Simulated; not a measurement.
**Mg on Cr(110): change of the work function**

Wanted: Δφ(θ) for Mg/Cr(110), starting from the hollow site.

Method: plane-wave DFT, PBE, built-in PAW, in the first sound run; inputs show where later runs differ.

**1. The structure**

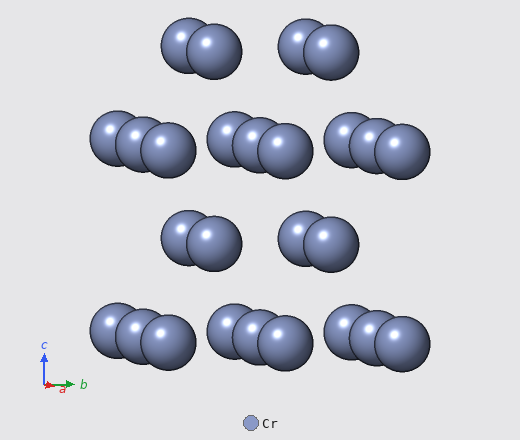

Start, viewed from the side, with the c axis up; chromium light blue. 2×2×1 cells are drawn. Some periodic images of atoms are drawn too.

The cell holds 4 atoms: 4 Cr. Cell: a = 2.494 Å, b = 2.494 Å, c = 24.109 Å, α = 90.0°, β = 90.0°, γ = 70.5°. Vacuum lies along c.

**2. The clean slab**

The bare slab comes first, as the zero from which every change is counted. The two lowest layers are held at bulk places and the upper ones relax. The dipole correction removes the false field that a one-sided slab makes across the periodic vacuum, so each face gets a flat vacuum level of its own.

Input file input.yaml:

```yaml
crystal:
  lattice:
    - [2.0364675298, -1.44, 0.0]
    - [2.0364675298, 1.44, 0.0]
    - [0.0, 0.0, 24.1094025895]
  atoms:
    - { symbol: Cr, position: [0.0, 0.0, 0.3732983415] }
    - { symbol: Cr, position: [0.5, 0.5, 0.4577661138] }
    - { symbol: Cr, position: [0.0, 0.0, 0.5422338862] }
    - { symbol: Cr, position: [0.5, 0.5, 0.6267016585] }
kpoints:
  mp_grid: { grid: [13, 13, 1] }
hamiltonian:
  xc: pbe
scf:
  occupations: { method: fermi_dirac, width: 0.1 }
  convergence: { dr2_threshold: 1.0e-08 }
efield:
  axis: 3
  dipole_correction: true
  ramp_position: 0.97
  ramp_width: 0.06
relax:
  f_tol: 0.02
  max_steps: 60
  constraints: [{ sites: [0, 1] }]
output:
  write_potential: true
  write_density: true
  volumetric_format: npy
```

Run with:

```bash
> dft run input.yaml --threads 4 --pin off --max-ram 6144MiB --backend cpu --events-out ev --progress --plain --runs-dir out
```

Numbers of over 12 decimals in the logs are rounded to 6 here.

The log of the run:

```text
Engine: dft, aarch64-unknown-linux-gnu
Pseudopotentials: kind: paw
Pseudopotential: Cr, paw, valence charge 14, recommended cutoff 420 eV (normal), Cr.paw
Functional definition: PBE
  parameter kappa = 0.804
  parameter beta = 0.066725
  exchange = pbe_x(kappa = kappa, mu = beta*pi^2/3)
  correlation = pbe_c(beta = beta)
Crystal: 4 atoms, lattice volume = 141.402 Å³
Basis set: ecut = 420 eV, 2751 PW (Γ), exchange–correlation on 36×36×324 points (8 copies of the dense FFT grid, shifted against one another)
Bands: 34, of which v1, the nominal top of the filled ones, is band 28 counted from 1 (27 counted from 0)
Symmetry: 4 space group operations
k-points: 49 of 169
Non-local potential: Cr, projectors of the file, l = 0: 3, l = 1: 2, l = 2: 3, l = 3: 1
PAW form: soft (Blöchl's): semilocal exchange-correlation on the pseudo side does not see the compensation charge
PAW one-centre angular grid: Cr, 590 points (default); XC on 64 Gauss nodes
Initial density: superposition of atomic densities (neutral atoms: chi_scale 0, normalization atom), corrected by the library's trained network
Initial wavefunctions: pseudopotential atomic-orbital guess
Functional: x = pbe(κ = 0.804, μ = 0.219515), c = pbe(β = 0.066725)
SCF iter   1: F=—  HF=-13508.516824 eV  |F-HF|=—  |Δ(HF+E_count)|=         —  Δρ=2.68e-3  dr2=6.33e-2  ethr=1.77e-3  p=0.000 e·Å  D=3.33e-13 V/Å  ΔV_dip=-0.00 eV  dr2_dipole=5.96e-9  V_vac-E_F(+/−)=4.45/4.45 eV  ⟨swp⟩=7.8  Hψ=16659  notcnv=0
efield: sawtooth ramp at fractional position 0.9700 (set: `efield.ramp_position`, or a place that a band, a saddle search or an elastic batch's reference lends), width 0.0600; the density the first Hamiltonian is built on has a dipole p = 0.000 e·Å; the dipole correction subtracts the counter field D = 3.33e-13 V/Å, which shifts the + side's vacuum level by -0.00 eV against the − side's; the planar-averaged density in the ramp window peaks in size at 2.1e-5 e/Å³
automatic band count: the SCF goes on with 40 bands, as 34 were too few: the levels above may hold too much charge
preconditioner: auto → LDOS  [metal: Δε(μ)=0.010 eV  Ē_g=4.004 eV  σ=0.100 eV  W_gap=0.03  n_scr=16 (ndim 8)  ℏωp=15.3 eV  f_vac=0.593  D(μ)=4.70/eV (n_scr^D=18)  β→1.0]
SCF iter   2: F=—  HF=-13508.521061 eV  |F-HF|=—  |Δ(HF+E_count)|=   4.24e-3  Δρ=3.70e-3  dr2=1.79e-2  ethr=1.13e-4  p=-0.000 e·Å  D=-2.60e-5 V/Å  ΔV_dip=0.00 eV  dr2_dipole=1.58e-7  V_vac-E_F(+/−)=4.82/4.82 eV  ⟨swp⟩=2.3  Hψ=3973  notcnv=0
SCF iter   3: F=—  HF=-13508.517203 eV  |F-HF|=—  |Δ(HF+E_count)|=   3.86e-3  Δρ=1.58e-3  dr2=4.54e-3  ethr=3.19e-5  p=0.000 e·Å  D=7.11e-7 V/Å  ΔV_dip=-0.00 eV  dr2_dipole=3.47e-9  V_vac-E_F(+/−)=4.80/4.80 eV  ⟨swp⟩=3.1  Hψ=4195  notcnv=0
SCF iter   4: F=—  HF=-13508.516853 eV  |F-HF|=—  |Δ(HF+E_count)|=   3.50e-4  Δρ=3.38e-4  dr2=4.56e-4  ethr=8.10e-6  p=0.000 e·Å  D=4.75e-6 V/Å  ΔV_dip=-0.00 eV  dr2_dipole=1.50e-8  V_vac-E_F(+/−)=4.84/4.84 eV  ⟨swp⟩=1.7  Hψ=2113  notcnv=0
SCF iter   5: F=—  HF=-13508.516866 eV  |F-HF|=—  |Δ(HF+E_count)|=   1.23e-5  Δρ=8.97e-5  dr2=3.52e-5  ethr=8.15e-7  p=0.000 e·Å  D=2.85e-6 V/Å  ΔV_dip=-0.00 eV  dr2_dipole=7.07e-8  V_vac-E_F(+/−)=4.89/4.89 eV  ⟨swp⟩=2.1  Hψ=2730  notcnv=0
SCF iter   6: F=—  HF=-13508.516806 eV  |F-HF|=—  |Δ(HF+E_count)|=   6.00e-5  Δρ=8.55e-5  dr2=2.34e-5  ethr=6.29e-8  p=0.000 e·Å  D=3.48e-6 V/Å  ΔV_dip=-0.00 eV  dr2_dipole=2.35e-8  V_vac-E_F(+/−)=4.90/4.90 eV  ⟨swp⟩=3.2  Hψ=3222  notcnv=0
SCF iter   7: F=—  HF=-13508.516806 eV  |F-HF|=—  |Δ(HF+E_count)|=   1.92e-7  Δρ=2.01e-5  dr2=9.11e-7  ethr=4.18e-8  p=0.000 e·Å  D=7.18e-7 V/Å  ΔV_dip=-0.00 eV  dr2_dipole=2.06e-9  V_vac-E_F(+/−)=4.90/4.90 eV  ⟨swp⟩=2.0  Hψ=2579  notcnv=0
SCF iter   8: F=—  HF=-13508.516794 eV  |F-HF|=—  |Δ(HF+E_count)|=   1.20e-5  Δρ=1.43e-5  dr2=4.53e-7  ethr=1.63e-9  p=0.000 e·Å  D=8.80e-7 V/Å  ΔV_dip=-0.00 eV  dr2_dipole=3.27e-9  V_vac-E_F(+/−)=4.90/4.90 eV  ⟨swp⟩=3.2  Hψ=3499  notcnv=0
SCF iter   9: F=—  HF=-13508.516794 eV  |F-HF|=—  |Δ(HF+E_count)|=   9.91e-8  Δρ=5.40e-6  dr2=9.90e-8  ethr=8.09e-10  p=0.000 e·Å  D=3.07e-7 V/Å  ΔV_dip=-0.00 eV  dr2_dipole=9.63e-11  V_vac-E_F(+/−)=4.90/4.90 eV  ⟨swp⟩=2.3  Hψ=2534  notcnv=0
SCF iter  10: F=-13508.516794 eV  HF=-13508.516794 eV  |F-HF|=2.22e-9  |Δ(HF+E_count)|=   4.25e-8  Δρ=1.42e-6  dr2=5.28e-9  ethr=1.79e-11  p=0.000 e·Å  D=1.45e-7 V/Å  ΔV_dip=-0.00 eV  dr2_dipole=1.82e-12  V_vac-E_F(+/−)=4.90/4.90 eV  ⟨swp⟩=8.4  Hψ=12603  notcnv=0
SCF 1 converged in 10 iterations: F = -13508.516794 eV  dr2 = 5.28e-9
  greatest PAW one-centre occupation: 1.000 electrons in one spin orbital (limit 2), on the Cr atom at site 2 (counted from 0), in its partial waves of l = 0
relax step   1: F+E_penalty+E_count = -13508.51679399 eV  Δ(F+E_penalty+E_count) = +0.000e0 eV  max|allowed force component| = 7.151e-1 eV/Å  Δτ_max = 0.0000 Å  (10 SCF iters, accepted)
Bands: 40, of which v1, the nominal top of the filled ones, is band 28 counted from 1 (27 counted from 0)
Initial density: handed on by an earlier stage of this run
Initial wavefunctions: those handed on with the density
iter 1 solved again at ethr=1.77e-3 eV; its pass at ethr=3.10e-3 eV (dr2=9.91e-1 eV) is discarded
SCF iter   1: F=—  HF=-13508.594516 eV  |F-HF|=—  |Δ(HF+E_count)|=         —  Δρ=1.47e-2  dr2=9.34e-1  ethr=1.77e-3  p=-0.000 e·Å  D=-5.49e-7 V/Å  ΔV_dip=0.00 eV  dr2_dipole=8.57e-2  V_vac-E_F(+/−)=4.91/4.91 eV  ⟨swp⟩=1.0  Hψ=7306  notcnv=0
efield: sawtooth ramp at fractional position 0.9700 (set: `efield.ramp_position`, or a place that a band, a saddle search or an elastic batch's reference lends), width 0.0600; the density the first Hamiltonian is built on has a dipole p = -0.000 e·Å; the dipole correction subtracts the counter field D = -5.49e-7 V/Å, which shifts the + side's vacuum level by +0.00 eV against the − side's; the planar-averaged density in the ramp window peaks in size at 3.7e-6 e/Å³
preconditioner: auto → LDOS  [metal: Δε(μ)=0.030 eV  Ē_g=4.082 eV  σ=0.100 eV  W_gap=0.07  n_scr=16 (ndim 8)  ℏωp=15.3 eV  f_vac=0.595  D(μ)=4.94/eV (n_scr^D=18)  β→1.0]
SCF iter   2: F=—  HF=-13508.575726 eV  |F-HF|=—  |Δ(HF+E_count)|=   1.88e-2  Δρ=8.58e-3  dr2=1.33e-1  ethr=1.67e-3  p=0.001 e·Å  D=1.35e-3 V/Å  ΔV_dip=-0.03 eV  dr2_dipole=1.03e-3  V_vac-E_F(+/−)=4.90/4.93 eV  ⟨swp⟩=2.0  Hψ=2406  notcnv=0
SCF iter   3: F=—  HF=-13508.564883 eV  |F-HF|=—  |Δ(HF+E_count)|=   1.08e-2  Δρ=5.37e-3  dr2=4.19e-2  ethr=2.37e-4  p=0.003 e·Å  D=4.40e-3 V/Å  ΔV_dip=-0.11 eV  dr2_dipole=9.32e-4  V_vac-E_F(+/−)=4.81/4.91 eV  ⟨swp⟩=2.1  Hψ=3209  notcnv=0
[...]
SCF iter   7: F=—  HF=-13508.560592 eV  |F-HF|=—  |Δ(HF+E_count)|=   1.21e-5  Δρ=1.22e-4  dr2=2.50e-5  ethr=2.96e-7  p=0.003 e·Å  D=3.34e-3 V/Å  ΔV_dip=-0.08 eV  dr2_dipole=1.44e-6  V_vac-E_F(+/−)=4.83/4.92 eV  ⟨swp⟩=2.1  Hψ=2436  notcnv=0
SCF iter   8: F=—  HF=-13508.560547 eV  |F-HF|=—  |Δ(HF+E_count)|=   4.57e-5  Δρ=1.62e-5  dr2=1.13e-6  ethr=4.47e-8  p=0.003 e·Å  D=3.38e-3 V/Å  ΔV_dip=-0.08 eV  dr2_dipole=1.36e-7  V_vac-E_F(+/−)=4.83/4.92 eV  ⟨swp⟩=2.1  Hψ=2677  notcnv=0
SCF iter   9: F=—  HF=-13508.560547 eV  |F-HF|=—  |Δ(HF+E_count)|=   3.89e-7  Δρ=1.17e-5  dr2=6.14e-7  ethr=2.02e-9  p=0.003 e·Å  D=3.38e-3 V/Å  ΔV_dip=-0.08 eV  dr2_dipole=1.44e-7  V_vac-E_F(+/−)=4.83/4.92 eV  ⟨swp⟩=2.8  Hψ=3537  notcnv=0
SCF iter  10: F=—  HF=-13508.560547 eV  |F-HF|=—  |Δ(HF+E_count)|=   1.26e-7  Δρ=2.81e-6  dr2=1.79e-8  ethr=1.10e-9  p=0.003 e·Å  D=3.37e-3 V/Å  ΔV_dip=-0.08 eV  dr2_dipole=3.28e-9  V_vac-E_F(+/−)=4.83/4.92 eV  ⟨swp⟩=1.3  Hψ=2014  notcnv=0
SCF iter  11: F=-13508.560547 eV  HF=-13508.560547 eV  |F-HF|=6.37e-11  |Δ(HF+E_count)|=   3.82e-8  Δρ=9.69e-7  dr2=3.52e-9  ethr=1.79e-11  p=0.003 e·Å  D=3.37e-3 V/Å  ΔV_dip=-0.08 eV  dr2_dipole=2.25e-11  V_vac-E_F(+/−)=4.83/4.92 eV  ⟨swp⟩=9.7  Hψ=11735  notcnv=0
SCF 2 converged in 11 iterations: F = -13508.560547 eV  dr2 = 3.52e-9
relax step   2: F+E_penalty+E_count = -13508.56054730 eV  Δ(F+E_penalty+E_count) = -4.375e-2 eV  max|allowed force component| = 3.257e-1 eV/Å  Δτ_max = 0.1016 Å  (11 SCF iters, accepted)
iter 1 solved again at ethr=3.70e-4 eV; its pass at ethr=3.10e-3 eV (dr2=2.07e-1 eV) is discarded
SCF iter   1: F=—  HF=-13508.579677 eV  |F-HF|=—  |Δ(HF+E_count)|=         —  Δρ=7.65e-3  dr2=2.02e-1  ethr=3.70e-4  p=0.003 e·Å  D=3.37e-3 V/Å  ΔV_dip=-0.08 eV  dr2_dipole=1.86e-3  V_vac-E_F(+/−)=4.84/4.92 eV  ⟨swp⟩=1.4  Hψ=6567  notcnv=0
efield: sawtooth ramp at fractional position 0.9700 (set: `efield.ramp_position`, or a place that a band, a saddle search or an elastic batch's reference lends), width 0.0600; the density the first Hamiltonian is built on has a dipole p = 0.003 e·Å; the dipole correction subtracts the counter field D = 3.37e-3 V/Å, which shifts the + side's vacuum level by -0.08 eV against the − side's; the planar-averaged density in the ramp window peaks in size at 1.0e-5 e/Å³
preconditioner: auto → LDOS  [metal: Δε(μ)=0.035 eV  Ē_g=4.117 eV  σ=0.100 eV  W_gap=0.09  n_scr=16 (ndim 8)  ℏωp=15.3 eV  f_vac=0.597  D(μ)=4.76/eV (n_scr^D=18)  β→1.0]
SCF iter   2: F=—  HF=-13508.573890 eV  |F-HF|=—  |Δ(HF+E_count)|=   5.79e-3  Δρ=4.97e-3  dr2=5.15e-2  ethr=3.60e-4  p=0.004 e·Å  D=5.07e-3 V/Å  ΔV_dip=-0.12 eV  dr2_dipole=2.18e-4  V_vac-E_F(+/−)=4.80/4.92 eV  ⟨swp⟩=2.0  Hψ=2591  notcnv=0
SCF iter   3: F=—  HF=-13508.570807 eV  |F-HF|=—  |Δ(HF+E_count)|=   3.08e-3  Δρ=2.35e-3  dr2=8.10e-3  ethr=9.20e-5  p=0.005 e·Å  D=6.14e-3 V/Å  ΔV_dip=-0.15 eV  dr2_dipole=3.06e-5  V_vac-E_F(+/−)=4.77/4.92 eV  ⟨swp⟩=2.0  Hψ=2929  notcnv=0
SCF iter   4: F=—  HF=-13508.570057 eV  |F-HF|=—  |Δ(HF+E_count)|=   7.49e-4  Δρ=4.11e-4  dr2=5.18e-4  ethr=1.45e-5  p=0.004 e·Å  D=5.72e-3 V/Å  ΔV_dip=-0.14 eV  dr2_dipole=6.11e-5  V_vac-E_F(+/−)=4.78/4.92 eV  ⟨swp⟩=2.1  Hψ=2576  notcnv=0
SCF iter   5: F=—  HF=-13508.570017 eV  |F-HF|=—  |Δ(HF+E_count)|=   4.10e-5  Δρ=1.48e-4  dr2=1.09e-4  ethr=9.25e-7  p=0.005 e·Å  D=5.78e-3 V/Å  ΔV_dip=-0.14 eV  dr2_dipole=2.23e-5  V_vac-E_F(+/−)=4.78/4.92 eV  ⟨swp⟩=2.4  Hψ=2754  notcnv=0
SCF iter   6: F=—  HF=-13508.570029 eV  |F-HF|=—  |Δ(HF+E_count)|=   1.23e-5  Δρ=1.75e-4  dr2=4.43e-5  ethr=1.94e-7  p=0.005 e·Å  D=5.87e-3 V/Å  ΔV_dip=-0.14 eV  dr2_dipole=9.81e-7  V_vac-E_F(+/−)=4.78/4.92 eV  ⟨swp⟩=2.1  Hψ=2743  notcnv=0
SCF iter   7: F=—  HF=-13508.569960 eV  |F-HF|=—  |Δ(HF+E_count)|=   6.85e-5  Δρ=5.94e-5  dr2=5.95e-6  ethr=7.90e-8  p=0.005 e·Å  D=5.90e-3 V/Å  ΔV_dip=-0.14 eV  dr2_dipole=1.61e-7  V_vac-E_F(+/−)=4.78/4.92 eV  ⟨swp⟩=2.6  Hψ=2871  notcnv=0
SCF iter   8: F=—  HF=-13508.569946 eV  |F-HF|=—  |Δ(HF+E_count)|=   1.40e-5  Δρ=1.16e-5  dr2=4.05e-7  ethr=1.06e-8  p=0.005 e·Å  D=5.93e-3 V/Å  ΔV_dip=-0.14 eV  dr2_dipole=6.26e-8  V_vac-E_F(+/−)=4.78/4.92 eV  ⟨swp⟩=2.1  Hψ=2827  notcnv=0
SCF iter   9: F=—  HF=-13508.569947 eV  |F-HF|=—  |Δ(HF+E_count)|=   2.45e-7  Δρ=1.12e-5  dr2=2.27e-7  ethr=7.24e-10  p=0.005 e·Å  D=5.94e-3 V/Å  ΔV_dip=-0.14 eV  dr2_dipole=2.05e-8  V_vac-E_F(+/−)=4.78/4.92 eV  ⟨swp⟩=3.1  Hψ=4035  notcnv=0
SCF iter  10: F=—  HF=-13508.569947 eV  |F-HF|=—  |Δ(HF+E_count)|=   1.97e-8  Δρ=3.17e-6  dr2=1.19e-8  ethr=4.06e-10  p=0.005 e·Å  D=5.95e-3 V/Å  ΔV_dip=-0.14 eV  dr2_dipole=3.29e-10  V_vac-E_F(+/−)=4.78/4.92 eV  ⟨swp⟩=1.7  Hψ=2227  notcnv=0
SCF iter  11: F=-13508.569947 eV  HF=-13508.569947 eV  |F-HF|=5.13e-10  |Δ(HF+E_count)|=   4.55e-9  Δρ=1.17e-6  dr2=2.73e-9  ethr=1.79e-11  p=0.005 e·Å  D=5.95e-3 V/Å  ΔV_dip=-0.14 eV  dr2_dipole=8.73e-11  V_vac-E_F(+/−)=4.78/4.92 eV  ⟨swp⟩=9.8  Hψ=11745  notcnv=0
SCF 3 converged in 11 iterations: F = -13508.569947 eV  dr2 = 2.73e-9
relax step   3: F+E_penalty+E_count = -13508.56994659 eV  Δ(F+E_penalty+E_count) = -9.399e-3 eV  max|allowed force component| = 8.823e-3 eV/Å  Δτ_max = 0.0583 Å  (11 SCF iters, accepted)
NSCF: frozen V_eff on 49 k-points
the search or the solves at the SCF's close seem to have found levels that the self-consistency loop had missed (the run counts 1). By its estimate they hold under 1e-12 electrons; where the run keeps them, the occupations were computed again with them
SCF converged after 11 iterations
Free energy (F): -13508.569947 eV
Harris-Foulkes:  -13508.569947 eV  (|F-HF|=5.13e-10)
Internal energy: -13508.414511 eV  (E = F + TS)
E sigma→0 (E₀):  -13508.492229 eV
Entropy (-TS):   -0.155436 eV (-38.859 meV/atom)
Fermi energy:    3.227276 eV
Dipole field:    D = 0.005965 V/Å  (p = 0.004661 e·Å, saw-weighted, corrected)
Work function:   Φ+ = 4.7768 eV   Φ− = 4.9207 eV
Levels:          The Fermi level and band energies are counted from a zero that moves with the ramp; work functions are not
--- Per-component energies (eV) ---
  E_band       = -1477.804186
  E_kinetic    = 1368.867651
  E_local      = -93956.198796  (includes V_loc(G=0)·N_el)
  E_nonlocal   = 316.433781
  E_hartree    = 46231.265078
  E_xc         = -556.814890
  E_vxc        = -710.091734  (∫ρ·V_xc dr)
  E_paw        = -4780.616564  (= ΣΔE_a)
  E_vpaw       = -959.365635  (= ΣTr[D̂ρ^β])
  E_aug_tail   = 0.001475  (compensation charges beyond the density's cutoff)
  E_efield     = 0.000014  (sawtooth field / dipole correction)
  E_vefield    = 0.015604  (∫n·V_field dr)
  E_ewald      = 37868.647742
  E_smearing   = -0.155436  (= −TS)
  E_closure    = -0.000000  (closes the sum)
  Σ components = -13508.569947   (vs F -13508.569947, Δ=0.00e0)
--- Forces (eV/Å), atoms counted from 1 ---
  atom   1  Cr     0.00000000     0.00000000     0.65880288
  atom   2  Cr    -0.00000000     0.00000000    -0.66608410
  atom   3  Cr    -0.00000000     0.00000000    -0.00154369
  atom   4  Cr     0.00000000     0.00000000     0.00882267
  max |Σ_I F_I| component: 2.23e-6 eV/Å
--- Band table (eV; the first three rows and the last of 49) ---
  k-point 0: bands = [... 24 lower, 2.2490, 2.3211, 2.3956, 2.4677, 3.1352, 3.4749, 4.0359, 4.0533, ... 8 higher]
  k-point 1: bands = [... 24 lower, 2.1096, 2.2894, 2.4584, 2.6592, 2.9276, 3.5174, 3.6970, 3.9791, ... 8 higher]
  k-point 2: bands = [... 24 lower, 2.0139, 2.1469, 2.4196, 2.7084, 2.9658, 3.1035, 3.8839, 3.9304, ... 8 higher]
  k-point 48: bands = [... 24 lower, 2.0891, 3.4118, 3.5656, 4.0576, 4.1540, 4.2936, 4.7310, 5.1561, ... 8 higher]
--- Relaxed structure (3 steps of the walk, 3 accepted, 0 SCFs on fresh bases) ---
  F+E_penalty+E_count = -13508.56994659 eV   max|allowed force component| = 8.823e-3 eV/Å
  atoms:
    - { symbol: Cr, position: [0.0, 0.0, 0.3732983415] }
    - { symbol: Cr, position: [0.500000, 0.500000, 0.4577661138] }
    - { symbol: Cr, position: [-1.087563517112449e-18, -1.087563517112449e-18, 0.541131] }
    - { symbol: Cr, position: [0.500000, 0.500000, 0.620068] }
```

Run time: 42 s. Hardware: 4 threads of Arm Neoverse N1, shared host; peak memory 0.55 GiB; 2.8 min of CPU time.

This run has no spin polarisation, although Cr can carry a moment.

The steps of the relaxation:

```
step  energy less that of the first step (eV)  largest force component (eV/Å)
   1                                   0.0000                          0.7151
   2                                  -0.0438                          0.3257
   3                                  -0.0532                          0.0088
```

Forces are held to the 4 operations that the run works with; a distortion that breaks them can't arise in this run.

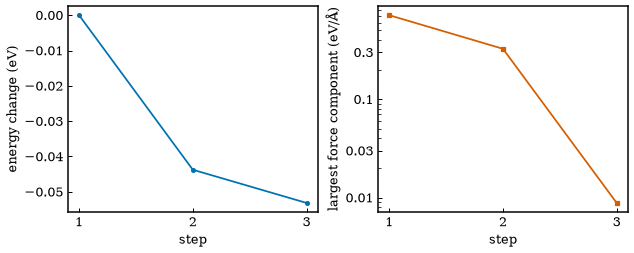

Energy and largest force along the relaxation.

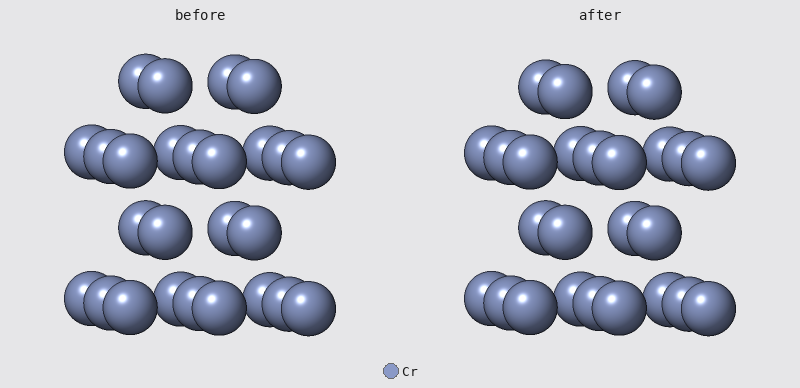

Before and after, at one scale.

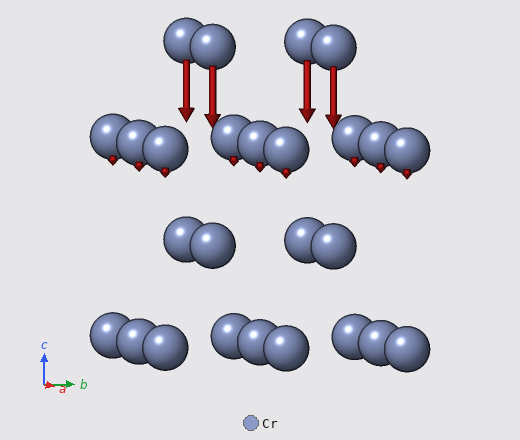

Displacements in the relaxation, exaggerated; the longest in the cell stands for 0.16 Å. 2×2×1 cells are drawn. Some periodic images of atoms are drawn too.

The atoms that moved most (Å):

```
atom     dx     dy      dz  length
 Cr4  0.000  0.000  -0.160   0.160
 Cr3  0.000  0.000  -0.027   0.027
```

Numbers from this step:

```yaml
energy_at_zero_smearing: -13508.4922 eV
work_function_upper_face: 4.777 eV
work_function_lower_face: 4.921 eV
dipole_along_the_normal: 0.004661 e·Å
step_between_the_vacuum_levels: -0.1438 eV
```

Running mean over 2.036 Å of the planar mean; the ramp of the sawtooth is left out. The electron's electrostatic potential energy less the Fermi level by z:

```
z (Å)  electron's electrostatic potential energy less the Fermi level (eV)
    4                                                                 4.92
    6                                                                 4.82
    8                                                                -3.33
   10                                                                -9.81
   12                                                                -10.2
   14                                                                -11.1
   16                                                                -2.88
   18                                                                 4.69
   20                                                                 4.78
```

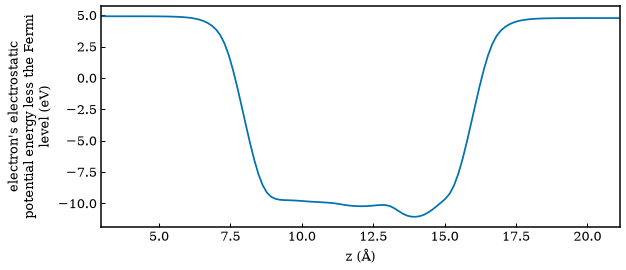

Electron's electrostatic potential energy less the Fermi level, plotted against z.

The relaxation took 3 steps and lowered the energy by 0.053 eV; the largest force on the free atoms ends at 0.0088 eV/Å.

The work function of the upper face is 4.78 eV.

[end of part 1 of 5]

[Logs are printed without paths, hosts, clocks, repeated set-up lines and the standing remarks that a program may print on its own settings, such as how far it seeks lower states.]

[Hosts, paths, dates, database ids (printed as entryN), source tags and the programs' standing remarks are cut or masked in the printed files.]

[Maps of the electrostatic potential energy from the program leave out the sawtooth potential of an applied field or a dipole correction, so their vacuum need not be flat; planar profiles and work functions include it.]
